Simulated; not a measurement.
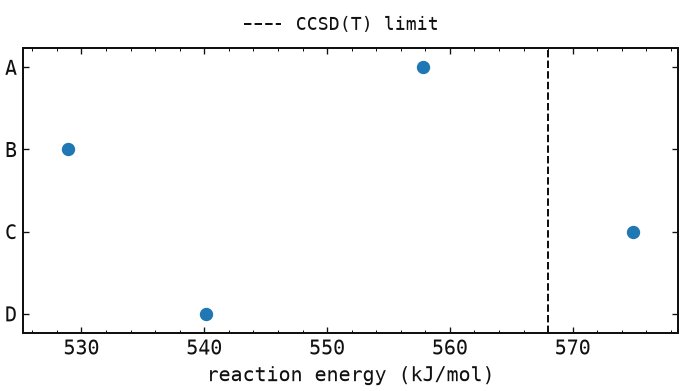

Electronic reaction energy of C₂H₁₀BNSi (CNB(C)[SiH3]) → CH₆BSi (C[B][SiH3]) [doublet] + CH₄N (C[NH]) [doublet] (SMILES in brackets) at several levels (functionals in def2-TZVPP unless a basis is named), isolated molecules at PBE0-D4 triple-zeta geometries, minima by their frequencies, no zero-point or thermal terms. The line is frozen-core CCSD(T) at the basis limit (MP2 extrapolated from triple and quadruple zeta, plus CCSD(T) less MP2 in a smaller set). No dispersion term is added to PBE0. The distance of SCS-MP2/def2-TZVPP to the limit includes basis error. The limit lies 9.8 kJ/mol from CCSD(T)/def2-TZVPP, so the line itself is uncertain by a part of that.

The letters stand for PBE0, SCS-MP2/def2-TZVPP, r2SCAN-D4 and ωB97X-V. Which is which?

A: ωB97X-V (557.8 kJ/mol); B: r2SCAN-D4 (528.9 kJ/mol); C: SCS-MP2/def2-TZVPP (574.9 kJ/mol); D: PBE0 (540.2 kJ/mol).

Note: one conformer of each flexible molecule.
